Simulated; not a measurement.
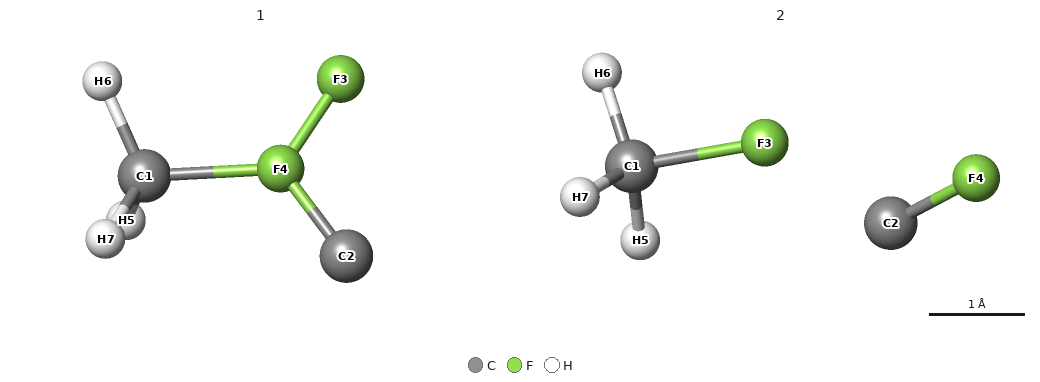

Two geometries of C₂H₃F₂ (charge +1), drawn at one scale. One is the start of a relaxation, the other its converged end. Style: ball-and-stick. Shown at a tilt.

Computed with RKS PBE-D4/def2-SVP. Set-up: force threshold 0.03 eV/Å; at most 250 steps.

**Which one is relaxed?**

Structure 2 is the relaxed one. Over 32 accepted moves (36 points after the start) the energy falls by 1569.5 kJ/mol. Largest force component: 28 eV/Å at the start, 0.0029 eV/Å at the end. The line search rejected the trial steps at points 16, 30, 32, 35 of the run, counted from 0. The forces were under the threshold at step 31 (counted from 0), but the run went on from there. F4 moves most after the best rigid fit: 1.88 Å. Largest moves by element: F 1.88 Å, C 0.93 Å, H 0.66 Å. Among the contacts that change: C1–F4 1.438 → 3.658 Å, F3–F4 1.200 → 2.256 Å, C1–F3 2.320 → 1.511 Å, C2–F3 2.054 → 1.725 Å. New bonds form: C1–F3 (2.32 → 1.51 Å). Bonds break: C1–F4 (1.44 → 3.66 Å), F3–F4 (1.20 → 2.26 Å). Bond angles that change, for instance: H5–C1–H7 107.4° → 114.0°, H5–C1–H6 107.5° → 114.0°. Cost: 36 s on 2 threads of Arm Neoverse V1 (shared host).
